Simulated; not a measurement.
Zn4SiO4: geometry relaxation (part 1 of 3)

- system: Zn4SiO4 (slab, 9 atoms in the cell)
- method: DFT PBE+D3(BJ), scalar-relativistic, plane waves, PAW, PAW set soft_1, spin-polarised

The input holds or restrains some coordinates. Forces given for the steps count only the free coordinates. Figures and captions count atoms from 1; the log counts them from 0 in places.

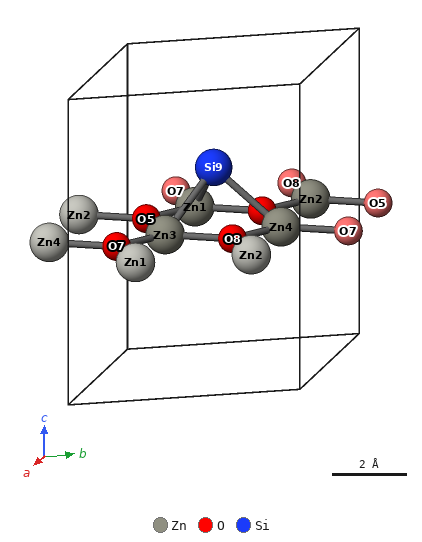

Figure 1. The structure as given in the input (ball-and-stick view of the cell of the calculation, with the vacuum cut short, seen slightly off an axis; neighbours outside the cell are drawn fainter; atoms are numbered from 1 in the order of the input). An atom can appear more than once, as a periodic image.

**Input**
```yaml
crystal:
  lattice:
    - [6.5437015268, 0.0, 0.0]
    - [-3.2718507634, 5.667011757, 0.0]
    - [0.0, 0.0, 15.5]
  atoms:
    - { symbol: Zn, position: [0.1666666667, 0.3333333333, 0.2580645161] }
    - { symbol: Zn, position: [0.1666666667, 0.8333333333, 0.2580645161] }
    - { symbol: Zn, position: [0.6666666667, 0.3333333333, 0.2580645161] }
    - { symbol: Zn, position: [0.6666666667, 0.8333333333, 0.2580645161] }
    - { symbol: O, position: [0.3333333333, 0.1666666667, 0.2580645161] }
    - { symbol: O, position: [0.3333333333, 0.6666666667, 0.2580645161] }
    - { symbol: O, position: [0.8333333333, 0.1666666667, 0.2580645161] }
    - { symbol: O, position: [0.8333333333, 0.6666666667, 0.2580645161] }
    - { symbol: Si, position: [0.5, 0.5, 0.3578950799], spin: 2.0 }
basis:
  ecutwfc: 420
kpoints:
  mp_grid: { grid: [6, 6, 1] }
hamiltonian:
  xc: pbe
  pseudopotentials: { kind: paw, paw: { folder: soft_1 } }
  dispersion: d3bj
scf:
  occupations: { method: gaussian, width: 0.05 }
output:
  forces: true
  eigenvalues: true
  populations: true
magnetization:
  spin_polarized: true
relax:
  adjacent_minimum: "off"
  f_tol: 0.025
  max_steps: 16
  constraints: [{ sites: [0, 1, 2, 3, 4, 5, 6, 7] }, { sites: [8], fix: xy }]
efield:
  axis: 3
  dipole_correction: true
  ramp_width: 0.04
```

Machine: 4 threads of Arm Neoverse V1, 24 GiB of memory available, shared host.

Launched with:
```bash
dft run input.yaml --threads 4 --pin off --max-ram 12288MiB --backend cpu --events-out ev --progress --plain --runs-dir out
```

**The program's output**
```
Engine: dft, aarch64-unknown-linux-gnu
Pseudopotentials: kind: paw
Pseudopotential: Zn, paw, valence charge 12, recommended cutoff 420 eV (normal), [file]
Pseudopotential: O, paw, valence charge 6, recommended cutoff 420 eV (normal), [file]
Pseudopotential: Si, paw, valence charge 4, recommended cutoff 420 eV (normal), [file]
Functional definition: PBE
  parameter kappa = 0.804
  parameter beta = 0.06672455060314922
  exchange = pbe_x(kappa = kappa, mu = beta*pi^2/3)
  correlation = pbe_c(beta = beta)
Crystal: 9 atoms, lattice volume = 574.790 Å³
Basis set: ecut = 420 eV, 11127 PW (Γ), exchange–correlation on 90×90×216 points (8 copies of the dense FFT grid, shifted against one another)
Bands: 48, of which v1, the nominal top of the filled ones, is band 38 counted from 1 (37 counted from 0)
Symmetry: 6 space group operations
k-points: 7 of 36 (time reversal used)
Non-local potential: Zn, projectors of the file, l = 0: 2, l = 1: 2, l = 2: 3, l = 3: 1
Non-local potential: O, projectors of the file, l = 0: 2, l = 1: 2, l = 2: 1
Non-local potential: Si, projectors of the file, l = 0: 2, l = 1: 2, l = 2: 1
PAW form: soft (Blöchl's): semilocal exchange-correlation on the pseudo side does not see the compensation charge
PAW one-centre angular grid: Zn, 590 points (default); XC on 64 Gauss nodes
PAW one-centre angular grid: O, 110 points (default); XC on 64 Gauss nodes
PAW one-centre angular grid: Si, 110 points (default); XC on 64 Gauss nodes
Initial density: superposition of atomic densities (neutral atoms: chi_scale 0, normalization atom)
Starting moments: Σ|m| = 2 μB on 1 of 9 sites
Initial wavefunctions: pseudopotential atomic-orbital guess
Functional: x = pbe(κ = 0.804, μ = 0.2195149727645171), c = pbe(β = 0.06672455060314922)
SCF iter   1: F=—  HF=-16185.433522 eV  |F-HF|=—  |Δ(HF+E_count)|=         —  Δρ=3.55e-2 (↑3.55e-2 ↓3.25e-2)  dr2=2.98e1  dr2_m=8.89e-2  M=2.000 μB ∫|m|=2.002 μB  β_m=0.30  ethr=3.10e-3  p=-0.000 e·Å  D=-5.77e-6 V/Å  ΔV_dip=0.00 eV  dr2_dipole=2.27e-5  V_vac-E_F(+/−)=5.14/5.14 eV  ⟨swp⟩=9.4  Hψ=3684  notcnv=0  defer=5
efield: sawtooth ramp at fractional position 0.7880 (placed from the atoms, in the widest stretch of the axis that holds none; the zero of the levels goes with the place), width 0.0400; the density the first Hamiltonian is built on has a dipole p = -0.000 e·Å; the dipole correction subtracts the counter field D = -5.77e-6 V/Å, which shifts the + side's vacuum level by +0.00 eV against the − side's; the planar-averaged density in the ramp window peaks in size at 6.1e-6 e/Å³
preconditioner: auto → LDOS  [metal: Δε(μ)=0.057 eV  Ē_g=11.214 eV  σ=0.050 eV  W_gap=0.46  n_scr=56 (ndim 8)  ℏωp=13.5 eV  f_vac=0.696  D(μ)=8.28/eV (n_scr^D=36)]
spin=Collinear: LDOS preconditioning applied to the charge; magnetization (m = ρ↑ − ρ↓) channel mixes plain (no charge-response kernel on spin).
SCF iter   2: F=—  HF=-16180.991583 eV  |F-HF|=—  |Δ(HF+E_count)|=    4.44e0  Δρ=2.33e-2 (↑2.33e-2 ↓2.14e-2)  dr2=1.37e1  dr2_m=5.83e-2  M=1.611 μB ∫|m|=1.616 μB  β_m=0.30  ethr=3.10e-3  p=-0.247 e·Å  D=-7.77e-2 V/Å  ΔV_dip=1.21 eV  dr2_dipole=1.30e-1  V_vac-E_F(+/−)=4.99/3.79 eV  ⟨swp⟩=3.1  Hψ=1413  notcnv=0  defer=56  κ⁻¹=1.0e0(r=1)
SCF iter   3: F=—  HF=-16178.850387 eV  |F-HF|=—  |Δ(HF+E_count)|=    2.14e0  Δρ=1.52e-2 (↑1.52e-2 ↓1.43e-2)  dr2=6.51e0  dr2_m=6.86e-2  M=0.989 μB ∫|m|=1.065 μB  β_m=0.30  ethr=3.10e-3  p=-0.447 e·Å  D=-1.41e-1 V/Å  ΔV_dip=2.18 eV  dr2_dipole=5.56e-1  V_vac-E_F(+/−)=4.73/2.54 eV  ⟨swp⟩=3.7  Hψ=1474  notcnv=0  defer=43  κ⁻¹=7.9e-3(r=2)
SCF iter   4: F=—  HF=-16178.227267 eV  |F-HF|=—  |Δ(HF+E_count)|=   6.23e-1  Δρ=1.21e-2 (↑1.21e-2 ↓1.07e-2)  dr2=3.25e0  dr2_m=2.81e-2  M=1.229 μB ∫|m|=1.253 μB  β_m=0.30  ethr=3.10e-3  p=-0.258 e·Å  D=-8.12e-2 V/Å  ΔV_dip=1.26 eV  dr2_dipole=1.19e-1  V_vac-E_F(+/−)=4.39/3.13 eV  ⟨swp⟩=3.4  Hψ=1232  notcnv=0  defer=52  κ⁻¹=4.2e-3(r=3)
SCF iter   5: F=—  HF=-16177.938650 eV  |F-HF|=—  |Δ(HF+E_count)|=   2.89e-1  Δρ=7.58e-3 (↑7.58e-3 ↓6.58e-3)  dr2=1.85e0  dr2_m=2.60e-2  M=0.957 μB ∫|m|=1.013 μB  β_m=0.30  ethr=3.10e-3  p=-0.294 e·Å  D=-9.24e-2 V/Å  ΔV_dip=1.43 eV  dr2_dipole=1.81e-1  V_vac-E_F(+/−)=3.99/2.56 eV  ⟨swp⟩=3.4  Hψ=1224  notcnv=0  defer=52  κ⁻¹=3.1e-3(r=4)
SCF iter   6: F=—  HF=-16177.751374 eV  |F-HF|=—  |Δ(HF+E_count)|=   1.87e-1  Δρ=3.36e-3 (↑3.36e-3 ↓2.26e-3)  dr2=4.43e-1  dr2_m=1.31e-2  M=1.002 μB ∫|m|=1.046 μB  β_m=0.30  ethr=2.43e-3  p=-0.169 e·Å  D=-5.32e-2 V/Å  ΔV_dip=0.83 eV  dr2_dipole=5.78e-2  V_vac-E_F(+/−)=3.75/2.92 eV  ⟨swp⟩=2.7  Hψ=882  notcnv=0  defer=56  κ⁻¹=1.3e-3(r=5)
SCF iter   7: F=—  HF=-16177.746074 eV  |F-HF|=—  |Δ(HF+E_count)|=   5.30e-3  Δρ=2.91e-3 (↑2.91e-3 ↓2.08e-3)  dr2=3.50e-1  dr2_m=8.36e-3  M=0.971 μB ∫|m|=1.015 μB  β_m=0.30  ethr=5.83e-4  p=-0.153 e·Å  D=-4.83e-2 V/Å  ΔV_dip=0.75 eV  dr2_dipole=4.36e-2  V_vac-E_F(+/−)=3.69/2.95 eV  ⟨swp⟩=2.1  Hψ=721  notcnv=0  defer=56  κ⁻¹=1.1e-4(r=6)
SCF iter   8: F=—  HF=-16177.708915 eV  |F-HF|=—  |Δ(HF+E_count)|=   3.72e-2  Δρ=1.82e-3 (↑1.82e-3 ↓1.11e-3)  dr2=8.50e-2  dr2_m=4.46e-3  M=1.070 μB ∫|m|=1.100 μB  β_m=1.00  ethr=4.61e-4  p=-0.102 e·Å  D=-3.21e-2 V/Å  ΔV_dip=0.50 eV  dr2_dipole=5.80e-3  V_vac-E_F(+/−)=3.68/3.18 eV  ⟨swp⟩=3.5  Hψ=948  notcnv=0  defer=56  κ⁻¹=2.4e-5(r=7)
SCF iter   9: F=—  HF=-16177.710878 eV  |F-HF|=—  |Δ(HF+E_count)|=   1.96e-3  Δρ=1.15e-3 (↑1.15e-3 ↓9.84e-4)  dr2=4.60e-2  dr2_m=6.20e-4  M=1.050 μB ∫|m|=1.085 μB  β_m=0.30  ethr=1.12e-4  p=-0.076 e·Å  D=-2.40e-2 V/Å  ΔV_dip=0.37 eV  dr2_dipole=6.42e-4  V_vac-E_F(+/−)=3.66/3.28 eV  ⟨swp⟩=2.5  Hψ=888  notcnv=0  defer=55  κ⁻¹=2.1e-5(r=8)
SCF iter  10: F=—  HF=-16177.711191 eV  |F-HF|=—  |Δ(HF+E_count)|=   3.14e-4  Δρ=9.06e-4 (↑9.06e-4 ↓6.26e-4)  dr2=1.27e-2  dr2_m=9.83e-4  M=1.118 μB ∫|m|=1.148 μB  β_m=1.00  ethr=6.05e-5  p=-0.073 e·Å  D=-2.30e-2 V/Å  ΔV_dip=0.36 eV  dr2_dipole=4.53e-6  V_vac-E_F(+/−)=3.71/3.36 eV  ⟨swp⟩=2.1  Hψ=825  notcnv=0  defer=55  κ⁻¹=8.8e-6(r=8)
SCF iter  11: F=—  HF=-16177.717024 eV  |F-HF|=—  |Δ(HF+E_count)|=   5.83e-3  Δρ=4.84e-4 (↑4.79e-4 ↓4.84e-4)  dr2=5.58e-3  dr2_m=4.29e-4  M=1.178 μB ∫|m|=1.208 μB  β_m=1.00  ethr=1.67e-5  p=-0.088 e·Å  D=-2.78e-2 V/Å  ΔV_dip=0.43 eV  dr2_dipole=1.04e-5  V_vac-E_F(+/−)=3.74/3.31 eV  ⟨swp⟩=2.1  Hψ=1190  notcnv=0  defer=55  κ⁻¹=1.4e-5(r=8)
SCF iter  12: F=—  HF=-16177.719806 eV  |F-HF|=—  |Δ(HF+E_count)|=   2.78e-3  Δρ=6.43e-4 (↑6.43e-4 ↓3.62e-4)  dr2=3.83e-3  dr2_m=1.07e-3  M=1.303 μB ∫|m|=1.326 μB  β_m=1.00  ethr=7.35e-6  p=-0.099 e·Å  D=-3.12e-2 V/Å  ΔV_dip=0.48 eV  dr2_dipole=3.29e-4  V_vac-E_F(+/−)=3.79/3.31 eV  ⟨swp⟩=2.0  Hψ=1210  notcnv=0  defer=55  κ⁻¹=3.4e-5(r=8)
SCF iter  13: F=—  HF=-16177.722010 eV  |F-HF|=—  |Δ(HF+E_count)|=   2.20e-3  Δρ=4.56e-4 (↑4.56e-4 ↓3.69e-4)  dr2=2.22e-3  dr2_m=7.15e-4  M=1.408 μB ∫|m|=1.427 μB  β_m=1.00  ethr=5.04e-6  p=-0.107 e·Å  D=-3.37e-2 V/Å  ΔV_dip=0.52 eV  dr2_dipole=2.25e-4  V_vac-E_F(+/−)=3.79/3.26 eV  ⟨swp⟩=2.0  Hψ=1141  notcnv=0  defer=55  κ⁻¹=6.4e-5(r=8)
SCF iter  14: F=—  HF=-16177.723502 eV  |F-HF|=—  |Δ(HF+E_count)|=   1.49e-3  Δρ=4.00e-4 (↑4.00e-4 ↓3.12e-4)  dr2=1.95e-3  dr2_m=4.57e-4  M=1.493 μB ∫|m|=1.508 μB  β_m=1.00  ethr=2.93e-6  p=-0.113 e·Å  D=-3.54e-2 V/Å  ΔV_dip=0.55 eV  dr2_dipole=1.71e-4  V_vac-E_F(+/−)=3.79/3.24 eV  ⟨swp⟩=2.1  Hψ=1023  notcnv=0  defer=55  κ⁻¹=1.7e-4(r=8)
SCF iter  15: F=—  HF=-16177.725860 eV  |F-HF|=—  |Δ(HF+E_count)|=   2.36e-3  Δρ=6.30e-4 (↑6.30e-4 ↓3.91e-4)  dr2=8.77e-3  dr2_m=5.35e-4  M=1.574 μB ∫|m|=1.589 μB  β_m=1.00  ethr=2.56e-6  p=-0.109 e·Å  D=-3.42e-2 V/Å  ΔV_dip=0.53 eV  dr2_dipole=9.72e-4  V_vac-E_F(+/−)=3.81/3.28 eV  ⟨swp⟩=2.3  Hψ=881  notcnv=0  defer=55  κ⁻¹=5.3e-5(r=8)
SCF iter  16: F=—  HF=-16177.724683 eV  |F-HF|=—  |Δ(HF+E_count)|=   1.18e-3  Δρ=1.21e-4 (↑1.04e-4 ↓1.21e-4)  dr2=4.01e-4  dr2_m=2.27e-5  M=1.576 μB ∫|m|=1.591 μB  β_m=1.20  ethr=2.56e-6  p=-0.121 e·Å  D=-3.82e-2 V/Å  ΔV_dip=0.59 eV  dr2_dipole=3.47e-5  V_vac-E_F(+/−)=3.81/3.21 eV  ⟨swp⟩=2.0  Hψ=1200  notcnv=0  defer=57
Mixer restart at iter 16: flushing history
spin-set hold released at iteration 16 (site moments' squared step at or under half its running peak, from the soft ceiling on): the magnetisation degrees of freedom join the quasi-Newton model from the next iteration; the mixer history was flushed
SCF iter  17: F=—  HF=-16177.724851 eV  |F-HF|=—  |Δ(HF+E_count)|=   1.68e-4  Δρ=8.93e-5 (↑8.93e-5 ↓7.59e-5)  dr2=3.74e-4  dr2_m=3.29e-6  M=1.584 μB ∫|m|=1.600 μB  β_m=0.63  ethr=5.27e-7  p=-0.122 e·Å  D=-3.84e-2 V/Å  ΔV_dip=0.60 eV  dr2_dipole=3.74e-5  V_vac-E_F(+/−)=3.81/3.21 eV  ⟨swp⟩=1.6  Hψ=834  notcnv=0  defer=57
density mixer auto → msr1: a metal under ldos (density of states about μ 0.61 of a free-electron gas's, 56 screened modes)
SCF iter  18: F=—  HF=-16177.724861 eV  |F-HF|=—  |Δ(HF+E_count)|=   1.00e-5  Δρ=9.36e-5 (↑4.59e-5 ↓9.36e-5)  dr2=1.72e-4  dr2_m=1.73e-5  M=1.592 μB ∫|m|=1.609 μB  β_m=0.81  ethr=4.91e-7  p=-0.124 e·Å  D=-3.91e-2 V/Å  ΔV_dip=0.61 eV  dr2_dipole=1.54e-5  V_vac-E_F(+/−)=3.81/3.20 eV  ⟨swp⟩=2.0  Hψ=1122  notcnv=0  defer=57
SCF iter  19: F=—  HF=-16177.724944 eV  |F-HF|=—  |Δ(HF+E_count)|=   8.30e-5  Δρ=6.35e-5 (↑3.92e-5 ↓6.35e-5)  dr2=9.59e-5  dr2_m=1.20e-6  M=1.583 μB ∫|m|=1.600 μB  β_m=0.70  ethr=2.27e-7  p=-0.124 e·Å  D=-3.92e-2 V/Å  ΔV_dip=0.61 eV  dr2_dipole=7.51e-6  V_vac-E_F(+/−)=3.80/3.19 eV  ⟨swp⟩=2.0  Hψ=1098  notcnv=0  defer=57
SCF iter  20: F=—  HF=-16177.724939 eV  |F-HF|=—  |Δ(HF+E_count)|=   4.84e-6  Δρ=3.13e-5 (↑3.01e-5 ↓3.13e-5)  dr2=4.21e-5  dr2_m=3.33e-7  M=1.579 μB ∫|m|=1.596 μB  β_m=0.70  ethr=1.26e-7  p=-0.124 e·Å  D=-3.91e-2 V/Å  ΔV_dip=0.61 eV  dr2_dipole=3.16e-6  V_vac-E_F(+/−)=3.80/3.19 eV  ⟨swp⟩=2.2  Hψ=1062  notcnv=0  defer=57
SCF iter  21: F=—  HF=-16177.724939 eV  |F-HF|=—  |Δ(HF+E_count)|=   1.59e-7  Δρ=2.61e-5 (↑2.61e-5 ↓1.57e-5)  dr2=1.45e-5  dr2_m=3.52e-7  M=1.576 μB ∫|m|=1.593 μB  β_m=0.74  ethr=2.06e-8  p=-0.124 e·Å  D=-3.91e-2 V/Å  ΔV_dip=0.61 eV  dr2_dipole=7.96e-7  V_vac-E_F(+/−)=3.80/3.19 eV  ⟨swp⟩=14.1  Hψ=3657  notcnv=0
SCF iter  22: F=—  HF=-16177.724944 eV  |F-HF|=—  |Δ(HF+E_count)|=   4.44e-6  Δρ=1.27e-5 (↑1.27e-5 ↓7.82e-6)  dr2=4.11e-6  dr2_m=2.38e-7  M=1.576 μB ∫|m|=1.592 μB  β_m=0.83  ethr=1.91e-8  p=-0.124 e·Å  D=-3.90e-2 V/Å  ΔV_dip=0.61 eV  dr2_dipole=6.50e-7  V_vac-E_F(+/−)=3.80/3.19 eV  ⟨swp⟩=9.2  Hψ=2749  notcnv=0
SCF iter  23: F=-16177.724945 eV  HF=-16177.724946 eV  |F-HF|=3.56e-7  |Δ(HF+E_count)|=   1.85e-6  Δρ=5.59e-6 (↑5.59e-6 ↓3.94e-6)  dr2=5.53e-7  dr2_m=4.87e-8  M=1.576 μB ∫|m|=1.593 μB  ethr=5.40e-9  p=-0.124 e·Å  D=-3.91e-2 V/Å  ΔV_dip=0.61 eV  dr2_dipole=1.02e-7  V_vac-E_F(+/−)=3.80/3.19 eV  ⟨swp⟩=8.7  Hψ=2494  notcnv=0
SCF 1 converged in 23 iterations: F = -16177.724945 eV  dr2 = 5.53e-7
  greatest PAW one-centre occupation: 0.988 electrons in one spin orbital (limit 2), on the Zn atom at site 0 (counted from 0), in its partial waves of l = 2
relax step   1: F+E_penalty+E_count = -16177.72494516 eV  Δ(F+E_penalty+E_count) = +0.000e0 eV  max|allowed force component| = 2.274e0 eV/Å  Δτ_max = 0.0000 Å  (23 SCF iters, dr2 threshold 1.56e-5 eV, accepted)
Initial density: handed on by an earlier stage of this run
Starting moments: Σ|m| = 2 μB on 1 of 9 sites; this step starts from the density that it was given
Initial wavefunctions: those handed on with the density
iter 1 solved again at ethr=5.22e-5 eV; its pass at ethr=3.10e-3 eV (dr2=3.97e-2 eV) is discarded
```

Run time: the PBE+D3(BJ) relaxation behind this (9 atoms in its input) took 1.7 min of wall time on 4 threads of Arm Neoverse V1. The machine was shared, so the time is rough. The program was a development build.
